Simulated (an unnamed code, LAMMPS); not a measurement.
# Free surface of aqueous Mg2+ and triflate, 2.6 mol of salt per kg of water, from a frame at 280 K (80 atoms): geometry optimisation, part 3 of 3

How does free surface of aqueous Mg2+ and triflate, 2.6 mol of salt per kg of water, from a frame at 280 K (80 atoms) relax, and what do bonds, charges and levels look like afterwards?

unnamed code; Kohn-Sham DFT, r2SCAN+D4, PAW (set soft_2), plane waves.

The cell: 27 O, 2 S, 2 C, 6 F, 42 H and 1 Mg. The network of contacts between molecules at the start is that of the classical potential that made the cell. The Brillouin zone is sampled at Γ only, in a cell whose shortest periodic width is 10 Å.

So far. Step 4 (Relaxation): The relaxation changed the energy by -55.8 meV/atom, and atoms moved by 0.69 Å r.m.s., 1.5 Å at most.

## 6. Single point at the relaxed geometry

One more single point at the end of the walk gives the fuller output and checks the residual forces.

The input, input.yaml:

```yaml
crystal:
  lattice:
    - [9.57386, 0.0, 0.0]
    - [0.0, 9.57386, 0.0]
    - [0.0, 0.0, 21.24624]
  atoms:
    - { symbol: O, position: [0.77254, 0.47253, 0.58167] }
    - { symbol: S, position: [0.90522, 0.40777, 0.59507] }
    - { symbol: O, position: [0.99341, 0.48244, 0.63954] }
    - { symbol: O, position: [0.98072, 0.35682, 0.53946] }
    - { symbol: C, position: [0.86404, 0.2423, 0.63676] }
    - { symbol: F, position: [0.97791, 0.19609, 0.66699] }
    - { symbol: F, position: [0.82756, 0.14393, 0.59486] }
    - { symbol: F, position: [0.7618, 0.25841, 0.67802] }
    - { symbol: O, position: [0.60789, 0.45598, 0.38153] }
    - { symbol: S, position: [0.45955, 0.45454, 0.36643] }
    - { symbol: O, position: [0.37605, 0.53565, 0.41004] }
    - { symbol: O, position: [0.40243, 0.31802, 0.35158] }
    - { symbol: C, position: [0.44967, 0.55188, 0.29147] }
    - { symbol: F, position: [0.52343, 0.4863, 0.24727] }
    - { symbol: F, position: [0.50121, 0.67995, 0.29904] }
    - { symbol: F, position: [0.3172, 0.56089, 0.27259] }
    - { symbol: O, position: [0.02557, 0.77494, 0.60906] }
    - { symbol: H, position: [0.92668, 0.8022, 0.61137] }
    - { symbol: H, position: [0.02679, 0.67652, 0.61996] }
    - { symbol: O, position: [0.98153, 0.7612, 0.32034] }
    - { symbol: H, position: [0.91645, 0.78278, 0.35522] }
    - { symbol: H, position: [0.93133, 0.77645, 0.28188] }
    - { symbol: O, position: [0.2432, 0.80435, 0.37016] }
    - { symbol: H, position: [0.16095, 0.81569, 0.34376] }
    - { symbol: H, position: [0.29849, 0.89009, 0.37001] }
    - { symbol: O, position: [0.37287, 0.04527, 0.52032] }
    - { symbol: H, position: [0.43978, 0.12237, 0.53175] }
    - { symbol: H, position: [0.2809, 0.08703, 0.51246] }
    - { symbol: O, position: [0.55154, 0.23642, 0.54879] }
    - { symbol: H, position: [0.51691, 0.32592, 0.56467] }
    - { symbol: H, position: [0.62366, 0.25715, 0.51779] }
    - { symbol: O, position: [0.20412, 0.54862, 0.523] }
    - { symbol: H, position: [0.28516, 0.51812, 0.54837] }
    - { symbol: H, position: [0.13467, 0.47521, 0.52463] }
    - { symbol: O, position: [0.65344, 0.63962, 0.48308] }
    - { symbol: H, position: [0.63685, 0.56908, 0.45094] }
    - { symbol: H, position: [0.69233, 0.59042, 0.51903] }
    - { symbol: O, position: [0.71345, 0.03177, 0.38856] }
    - { symbol: H, position: [0.61189, 0.02593, 0.38698] }
    - { symbol: H, position: [0.7354, 0.11655, 0.41189] }
    - { symbol: O, position: [0.24842, 0.37157, 0.68701] }
    - { symbol: H, position: [0.15591, 0.40293, 0.67465] }
    - { symbol: H, position: [0.23958, 0.27309, 0.69467] }
    - { symbol: O, position: [0.84515, 0.81298, 0.4264] }
    - { symbol: H, position: [0.7909, 0.89959, 0.41609] }
    - { symbol: H, position: [0.77976, 0.74923, 0.44726] }
    - { symbol: O, position: [0.39501, 0.76714, 0.49108] }
    - { symbol: H, position: [0.48914, 0.72709, 0.49086] }
    - { symbol: H, position: [0.40039, 0.86477, 0.50369] }
    - { symbol: O, position: [0.08426, 0.82131, 0.4876] }
    - { symbol: H, position: [0.06376, 0.79604, 0.53193] }
    - { symbol: H, position: [0.99206, 0.81708, 0.46566] }
    - { symbol: O, position: [0.75021, 0.8449, 0.5976] }
    - { symbol: H, position: [0.72613, 0.9423, 0.59674] }
    - { symbol: H, position: [0.66739, 0.79756, 0.61399] }
    - { symbol: O, position: [0.10904, 0.11061, 0.48735] }
    - { symbol: H, position: [0.04664, 0.16025, 0.51521] }
    - { symbol: H, position: [0.08521, 0.01088, 0.48796] }
    - { symbol: O, position: [0.41768, 0.46801, 0.59538] }
    - { symbol: H, position: [0.46042, 0.55397, 0.61125] }
    - { symbol: H, position: [0.36467, 0.4294, 0.63107] }
    - { symbol: O, position: [0.29452, 0.89874, 0.633] }
    - { symbol: H, position: [0.20101, 0.86103, 0.62718] }
    - { symbol: H, position: [0.31533, 0.95276, 0.59532] }
    - { symbol: O, position: [0.06969, 0.56521, 0.40492] }
    - { symbol: H, position: [0.0313, 0.6031, 0.36621] }
    - { symbol: H, position: [0.08164, 0.46318, 0.39868] }
    - { symbol: O, position: [0.50686, 0.72156, 0.64452] }
    - { symbol: H, position: [0.51939, 0.70996, 0.68912] }
    - { symbol: H, position: [0.42423, 0.78441, 0.64011] }
    - { symbol: O, position: [0.11224, 0.29579, 0.38376] }
    - { symbol: H, position: [0.10727, 0.22565, 0.41679] }
    - { symbol: H, position: [0.20853, 0.29533, 0.36974] }
    - { symbol: O, position: [0.41857, 0.03241, 0.38947] }
    - { symbol: H, position: [0.40474, 0.04164, 0.43492] }
    - { symbol: H, position: [0.40964, 0.12645, 0.37288] }
    - { symbol: O, position: [0.75688, 0.2752, 0.45643] }
    - { symbol: H, position: [0.72138, 0.34175, 0.42581] }
    - { symbol: H, position: [0.84266, 0.31347, 0.47341] }
    - { symbol: Mg, position: [0.22765, 0.67623, 0.44733] }
kpoints:
  mp_grid: { grid: [1, 1, 1] }
hamiltonian:
  xc: r2scan
  dispersion: d4
scf:
  occupations: { method: fixed }
output:
  forces: true
  populations: true
  dos:
    method: { smearing: { sigma: 0.1 } }
    de: 0.1
    projected: { site_lists: { C: [C], F: [F], H: [H], Mg: [Mg], O: [O] } }
  eigenvalues: true
  write_density: true
  write_potential: true
  volumetric_format: npy
```

Command:

```
$ dft run input.yaml --threads 4 --pin off --max-ram 8192MiB --backend cpu --events-out ev --progress --plain --runs-dir out
```

Log:

```text
[...]
Crystal: 80 atoms, lattice volume = 1947.405 Å³
Basis set: ecut = 500 eV, 49361 PW (Γ), exchange–correlation on 288×288×640 points (64 copies of the dense FFT grid, shifted against one another)
Bands: 218, of which v1, the nominal top of the filled ones, is band 138 counted from 1 (137 counted from 0)
Symmetry: 1 space group operations
[...]
k-points: 1
[...]
SCF iter   1: F=—  HF=-25129.776885 eV  |F-HF|=—  |Δ(HF+E_count)|=         —  Δρ=5.52e-3  dr2=6.38e-1  dr2_τ=4.76e0  ethr=1.77e-3  ⟨swp⟩=5.0  Hψ=837  notcnv=0  defer=77
[...]
SCF iter   9: F=-25128.848819 eV  HF=-25128.848819 eV  |F-HF|=4.80e-8  |Δ(HF+E_count)|=   6.45e-7  Δρ=1.42e-6  dr2=2.44e-8  dr2_τ=5.27e-9  ethr=3.62e-11  ⟨swp⟩=30.0  Hψ=2629  notcnv=0
SCF 1 converged in 9 iterations: F = -25128.848819 eV  dr2 = 2.44e-8
[...]
WARN: The output density's exchange-correlation potential varies sharply where the density is thin. Do not read a vacuum level from v_tot or v_xc, or from such a field of the output density. On a cell that repeats whose density bears no net charge and no dipole along the vacuum's axis use v_es (v_loc + v_h of the components); [...]
SCF converged after 9 iterations
Free energy (F): -25128.848819 eV
[...]
Internal energy: -25128.848819 eV  (E = F + TS)
E sigma→0 (E₀):  -25128.848819 eV
Fermi energy:    -5.282821 eV
[...]
--- Forces (eV/Å), atoms counted from 1 ---
  atom   1  O     -0.00241719     0.00447956     0.00257894
  atom   2  S     -0.00094364     0.00340593    -0.01037645
  atom   3  O      0.00100560     0.00322215     0.00096085
  atom   4  O      0.00513910    -0.00199353    -0.00232220
  atom   5  C     -0.01255257    -0.01910082     0.01272229
  atom   6  F      0.00666947     0.00156678     0.00206780
  atom   7  F      0.00130515     0.00401331    -0.00414663
  atom   8  F      0.00224223     0.00435642    -0.00553034
  atom   9  O     -0.00521029     0.00943398     0.00753208
  atom  10  S     -0.00234123    -0.01828752    -0.02635650
  atom  11  O      0.00184653     0.00573828     0.00920828
  atom  12  O      0.00535298     0.00343063     0.00091998
  atom  13  C     -0.01562352    -0.01194527    -0.01329621
  atom  14  F     -0.00140186    -0.00364824     0.00526231
[...]
atom  79  H     -0.00049433    -0.00040373     0.00255502
  atom  80  Mg     0.00408365     0.00486634    -0.00215189
  max |Σ_I F_I| component: 2.52e-5 eV/Å
--- Band table (eV) ---
[...]
--- Löwdin populations: 80 sites ---
  site symbol       q [e]
     0      O      6.7628
     1      S      3.6545
     2      O      6.7675
[...]
79     Mg      8.3586
  spilling = 0.012488 (of n_electrons = 276.000000)
```

Wall time 26 s (4 threads of AMD EPYC 9R45, shared host); peak memory 4.6 GiB; 94 s of CPU time.

The program notes that the exchange-correlation potential is rough where the density is thin.

Numbers from this run:

| Property | Result |
| --- | --- |
| free energy | -25128.8488 eV |
| free energy per atom | -314.1106 eV/atom |
| SCF cycles | 9 |
| r.m.s. force component | 0.00497 eV/Å |
| longest force | 0.03216 eV/Å |
| Fermi energy | -5.283 eV |
| gap (highest filled to lowest empty level) | 6.264 eV |
| spilling of the projection | 0.01249 |

Löwdin charges by element and coordination (they lack the spilled electrons, 0.043 e an atom on average):

| element | coordination | atoms | mean charge (e) | spread | least | most |
| --- | --- | --- | --- | --- | --- | --- |
| C | all | 2 | 0.722 | 0.0086 | 0.714 | 0.731 |
| F | all | 6 | -0.227 | 0.0082 | -0.238 | -0.211 |
| H | all | 42 | 0.405 | 0.0109 | 0.388 | 0.437 |
| Mg | all | 1 | 1.64 | 0 | 1.64 | 1.64 |
| O | all | 27 | -0.740 | 0.0443 | -0.842 | -0.680 |
| O | 1 | 5 | -0.772 | 0.0089 | -0.789 | -0.763 |
| O | 2 | 17 | -0.714 | 0.0343 | -0.842 | -0.680 |
| O | 3 | 5 | -0.796 | 0.011 | -0.809 | -0.776 |
| S | all | 2 | 2.36 | 0.011 | 2.35 | 2.37 |

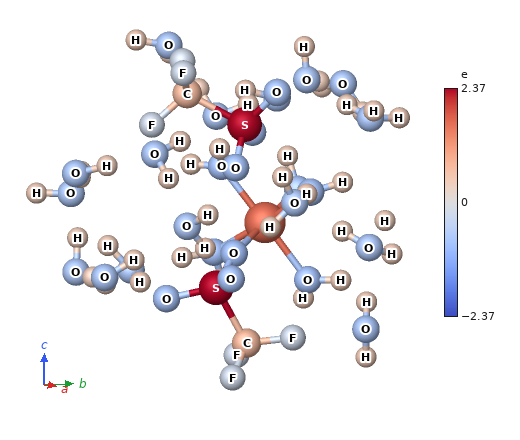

Atoms coloured by Löwdin charge. Bonds to atoms that aren't drawn are left out.

States in the cell by windows of 1 eV, zero at the Fermi level; the larger projections on atomic orbitals stand beside the total:

| from (eV) | to (eV) | total | O p | F p | H s |
| --- | --- | --- | --- | --- | --- |
| -14 | -13 | 0.0 | 0.0 | 0.0 | 0.0 |
| -13 | -12 | 2.5 | 0.1 | 0.8 | 0.0 |
| -12 | -11 | 1.5 | 0.0 | 0.5 | 0.0 |
| -11 | -10 | 0.0 | 0.0 | 0.0 | 0.0 |
| -10 | -9 | 4.0 | 0.4 | 1.5 | 0.0 |
| -9 | -8 | 7.7 | 0.1 | 5.5 | 0.0 |
| -8 | -7 | 7.0 | 3.5 | 0.8 | 1.0 |
| -7 | -6 | 33.0 | 22.8 | 0.2 | 8.7 |
| -6 | -5 | 15.3 | 9.0 | 2.2 | 2.1 |
| -5 | -4 | 16.9 | 3.9 | 11.1 | 0.3 |
| -4 | -3 | 23.6 | 13.1 | 7.1 | 1.4 |
| -3 | -2 | 24.6 | 20.4 | 1.2 | 0.9 |
| -2 | -1 | 19.2 | 17.4 | 0.4 | 0.2 |
| -1 | 0 | 44.4 | 42.3 | 0.7 | 0.1 |
| 0 | 1 | 2.3 | 2.2 | 0.0 | 0.0 |
| 1 | 5 | 0.0 | 0.0 | 0.0 | 0.0 |

With fixed occupations the program's Fermi level is the highest filled level; weight inside the gap is the broadening of levels at its edges.

Between -26 and -14 eV lie 62 more states.

The stored curve holds about 264 of the 276 electrons; the rest, give or take the few that broadening carries across the Fermi level, lie in deeper levels below its range.

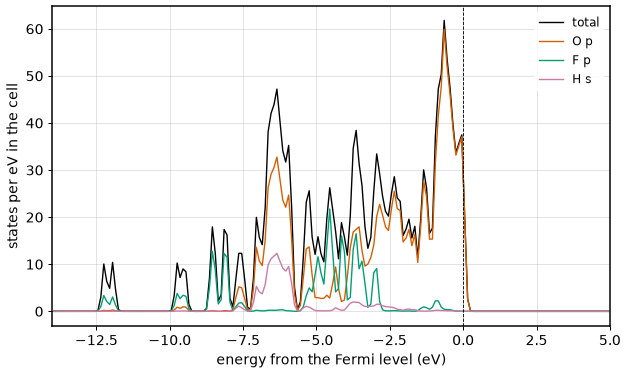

Total and projected density of states, with the broadening of the input.

Not all projections were asked for or kept, so they needn't add up to the total.

The levels nearest the highest filled one (over half full), pooled over k-points and spins:

| level less the highest filled one (eV) | occupation |
| --- | --- |
| -0.243 | 2 |
| -0.165 | 2 |
| -0.141 | 2 |
| -0.044 | 2 |
| -0.0212 | 2 |
| 0 | 2 |
| 6.26 | 0 |
| 6.97 | 0 |
| 7.44 | 0 |
| 7.75 | 0 |
| 7.96 | 0 |
| 8.06 | 0 |

Planar average of the electrostatic potential energy along the normal, with the Fermi level as zero, after a running mean with a triangular window 4 Å wide at its base:

| height (Å) | potential energy (eV) |
| --- | --- |
| 0.0 | 7.62 |
| 0.8 | 7.64 |
| 1.7 | 7.65 |
| 2.5 | 7.67 |
| 3.3 | 7.63 |
| 4.2 | 7.32 |
| 5.0 | 6.73 |
| 6.0 | 5.80 |
| 6.8 | 4.75 |
| 7.6 | 3.58 |
| 8.5 | 2.79 |
| 9.3 | 2.80 |
| 10.1 | 3.06 |
| 11.0 | 3.18 |
| 11.8 | 3.03 |
| 12.6 | 2.73 |
| 13.5 | 3.19 |
| 14.3 | 4.51 |
| 15.1 | 6.07 |
| 16.1 | 7.17 |
| 16.9 | 7.50 |
| 17.8 | 7.56 |
| 18.6 | 7.57 |
| 19.4 | 7.59 |
| 20.3 | 7.60 |
| 21.1 | 7.62 |

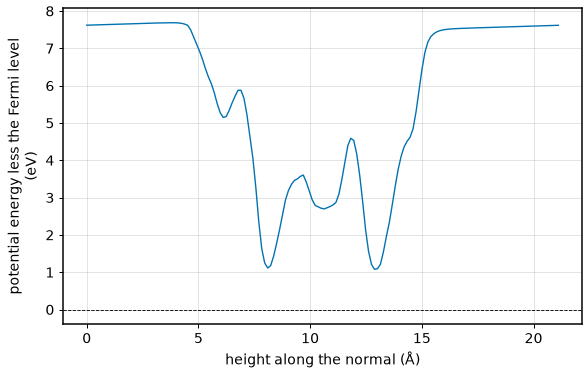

Planar average of the electrostatic potential energy; the dashed line is the Fermi level.

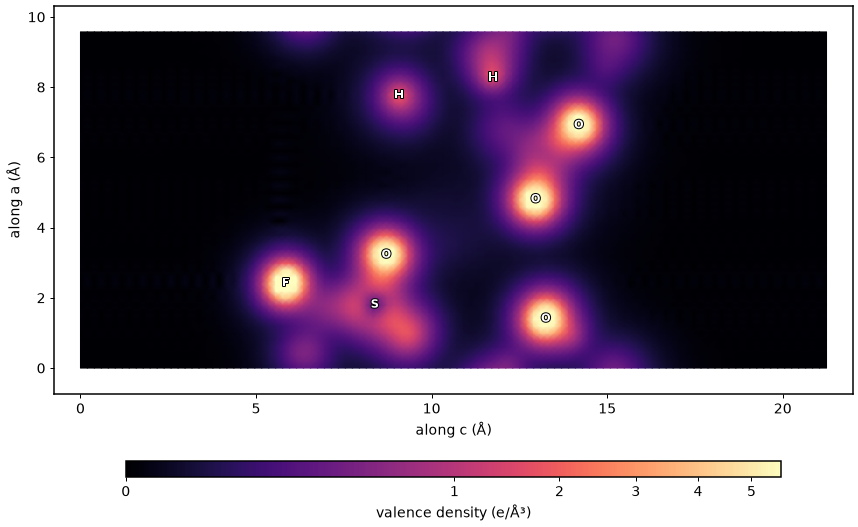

Valence density in the ca plane at fractional y = 0.468, with atoms of O and S and F and H within 0.2 Å of it. It is the smooth field of the valence electrons, not physical close to the nuclei. The map starts off the cell's origin, so that atoms lie inside it. The colour scale is stretched toward low values.

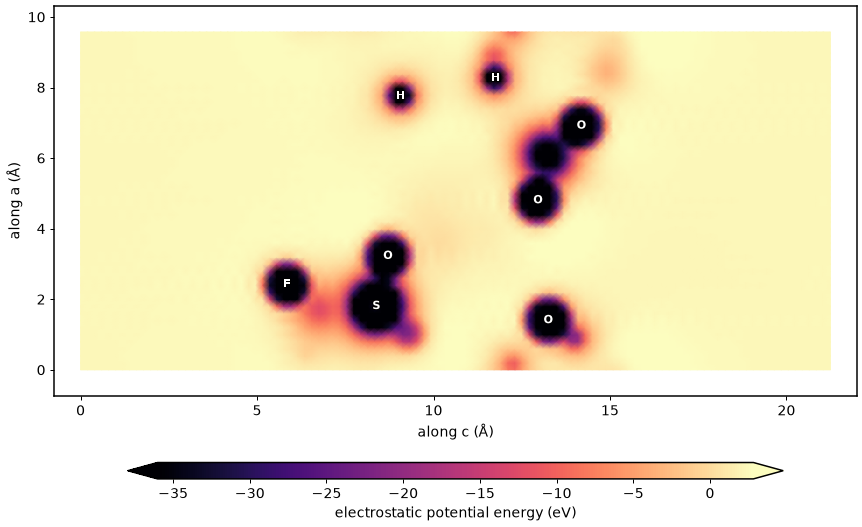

Electrostatic potential energy in the ca plane at fractional y = 0.468, with atoms of O and S and F and H within 0.2 Å of it. With pseudopotentials it is smooth inside the atoms' cores, unlike the true potential. The map starts off the cell's origin, so that atoms lie inside it.

Mean Löwdin charges: C +0.72, F -0.23, H +0.40, Mg +1.64, O -0.74, S +2.36 e (they miss 1.2 % of the electrons, so they add up to more than the cell's charge). The potential slopes across the vacuum by 0.018 eV/Å: the slab bears a dipole, and with periodic images along the normal there is no flat vacuum level to read.

The surroundings of Mg80, the only Mg atom, nearest first, numbered as they follow in the input and with coordinates relative to it.

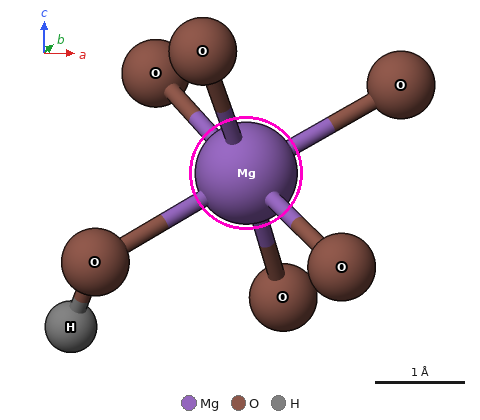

The atoms of the table, within 2.6 Å (arrows a, b, c point along x, y, z); some may hide others; the central atom is ringed.

| atom | x | y | z | distance (Å) | bonds | Löwdin charge (e) |
| --- | --- | --- | --- | --- | --- | --- |
| Mg80 | 0.00 | 0.00 | 0.00 | 0.00 | 6 | 1.64 |
| O32 | -0.23 | -1.22 | 1.61 | 2.03 | 3 | -0.80 |
| O47 | 1.60 | 0.87 | 0.93 | 2.05 | 3 | -0.80 |
| O23 | 0.15 | 1.23 | -1.64 | 2.05 | 3 | -0.80 |
| O65 | -1.51 | -1.06 | -0.90 | 2.06 | 3 | -0.81 |
| O11 | 1.42 | -1.35 | -0.79 | 2.11 | 2 | -0.84 |
| O50 | -1.37 | 1.39 | 0.86 | 2.13 | 3 | -0.78 |
| H66 | -1.88 | -0.70 | -1.72 | 2.64 | 1 | 0.41 |

The column of bonds counts only the pairs H-O within 1.21 Å, O-S within 1.88 Å, O-Mg within 2.52 Å, F-C within 1.62 Å, C-S within 2.21 Å; other neighbours, such as metal atoms beside each other in a compound, aren't counted, and periodic images can show an atom twice.

## 7. Other settings

Changed here: basis.ecutwfc = "250 eV", scf.lower_state_search = "light", scf.occupations.method = "gaussian" and scf.occupations.width = 0.001.

The input, input.yaml:

```yaml
crystal:
  lattice:
    - [9.57386, 0.0, 0.0]
    - [0.0, 9.57386, 0.0]
    - [0.0, 0.0, 21.24624]
  atoms:
    [... the 80 atom lines of step 3 ...]
kpoints:
  mp_grid: { grid: [1, 1, 1] }
hamiltonian:
  xc: r2scan
  dispersion: d4
scf:
  occupations: { method: gaussian, width: 0.001 }
  lower_state_search: light
output:
  forces: true
  populations: true
  dos:
    method: { smearing: { sigma: 0.15 } }
    de: 0.1
    projected: { site_lists: { C: [C], F: [F], H: [H], Mg: [Mg], O: [O] } }
  eigenvalues: true
basis:
  ecutwfc: "250 eV"
```

Log:

```text
Warning: basis.ecutwfc = 250 eV is below the records' recommended 500 eV, and the density's cutoff is lower with it unless basis.ecutrho_ratio is high enough to keep the records' density cutoff: compare with a run at a higher cutoff
[...]
Crystal: 80 atoms, lattice volume = 1947.405 Å³
Basis set: ecut = 250 eV, 17511 PW (Γ), exchange–correlation on 200×200×480 points (64 copies of the dense FFT grid, shifted against one another)
Bands: 218, of which v1, the nominal top of the filled ones, is band 138 counted from 1 (137 counted from 0)
Symmetry: 1 space group operations
[...]
k-points: 1
[...]
SCF iter   1: F=—  HF=-25055.327408 eV  |F-HF|=—  |Δ(HF+E_count)|=         —  Δρ=3.29e-2  dr2=5.32e0  dr2_τ=4.43e0  ethr=1.77e-3  ⟨swp⟩=7.0  Hψ=1014  notcnv=0  defer=39
[...]
SCF iter   9: F=-25054.645370 eV  HF=-25054.645370 eV  |F-HF|=2.12e-8  |Δ(HF+E_count)|=   2.97e-7  Δρ=2.25e-6  dr2=7.56e-8  dr2_τ=1.46e-8  ethr=3.62e-11  ⟨swp⟩=20.0  Hψ=1634  notcnv=0
SCF 1 converged in 9 iterations: F = -25054.645370 eV  dr2 = 7.56e-8
[...]
SCF converged after 9 iterations
Free energy (F): -25054.645370 eV
[...]
Internal energy: -25054.645370 eV  (E = F + TS)
E sigma→0 (E₀):  -25054.645370 eV
Fermi energy:    -2.122139 eV
[...]
--- Forces (eV/Å), atoms counted from 1 ---
  atom   1  O      0.05730948    -0.51088876     1.21592171
  atom   2  S     -1.66360140     1.01258945    -0.05901337
  atom   3  O      0.13543166    -0.56086220     1.32493106
  atom   4  O      0.85248972    -1.70701488    -1.30049069
  atom   5  C     -0.03397059     0.04824164     1.07387138
  atom   6  F      0.42847481     0.18363455    -0.33275127
  atom   7  F      0.17828455     0.82306455    -0.43692031
  atom   8  F      0.06237411     0.11603297    -0.70962384
  atom   9  O     -0.41417055     0.19275532    -1.40733493
  atom  10  S      0.52857930    -0.80553365     2.19078392
  atom  11  O     -0.23917458     1.07244035    -0.86990605
  atom  12  O      1.73564300     0.48063709    -1.03198299
  atom  13  C      0.67484427     0.18488947    -1.90427540
  atom  14  F     -1.55377592     0.45299824     0.70726124
[...]
atom  79  H     -1.23047841    -1.50018202    -0.61056721
  atom  80  Mg    -0.07167754    -0.11106209     0.74438198
  max |Σ_I F_I| component: 7.49e-5 eV/Å
--- Band table (eV) ---
[...]
--- Löwdin populations: 80 sites ---
  site symbol       q [e]
     0      O      6.7785
     1      S      3.6345
     2      O      6.7671
[...]
79     Mg      8.3446
  spilling = 0.011437 (of n_electrons = 276.000000)
```

It took 8.6 s on 4 threads; peak memory 1.9 GiB; 32 s of CPU time.

The program notes that the cutoff lies under the one recommended for these potentials.

Forces differ from those of the single point at the start by 177 meV/Å r.m.s., 21 % of their size; the energy by +872 meV/atom and the gap by -0.15 eV. It took 0.47 times the reference's time (shared host, so rough).

## 8. What came out

| Quantity | Value |
| --- | --- |
| energy change in the relaxation | -55.77 meV/atom |
| r.m.s. displacement | 0.691 Å |
| largest displacement | 1.513 Å |
| free energy per atom | -314.1106 eV/atom |
| r.m.s. force component | 0.00497 eV/Å |
| gap (highest filled to lowest empty level) | 6.264 eV |
| wall time of the 4 DFT runs | 7.6 min |

In words: Relaxation lowers the energy by 55.8 meV/atom and moves atoms by 0.69 Å r.m.s.; the r.m.s. force component goes from 0.84 to 0.0050 eV/Å, and the gap from 5.56 to 6.26 eV. By the final cutoffs no bond was broken or made. From the first step to the last the energy fell by 4.462 eV, and the largest move was 1.51 Å (H64, with 1 other atom within 2 % of it). The O-Mg bonds go from 2.038 Å (spread 0.044) to 2.072 Å (spread 0.037). With the cutoffs above, all C atoms have 4, all F atoms have 1, all H atoms have 1 and all Mg atoms have 6 bonded neighbours. The 21 water molecules hold 2.67 hydrogen bonds each to other water on average, with a mean O–O distance of 2.74 Å. The highest filled and lowest empty levels differ by 6.26 eV (at Γ alone); a semilocal functional tends to put such gaps too low.

What to keep in mind: The network of contacts between molecules at the start is that of the classical potential that made the cell; in DFT atoms moved by 0.69 Å r.m.s. The slab bears a dipole and has periodic images along its normal, so a spurious field crosses the vacuum.

[Logs are printed without paths, hosts, clocks, repeated set-up lines and the standing remarks that a program may print on its own settings, such as how far it seeks lower states.]

[Hosts, paths, dates, database ids (printed as entryN), source tags and the programs' standing remarks are cut or masked in the printed files.]
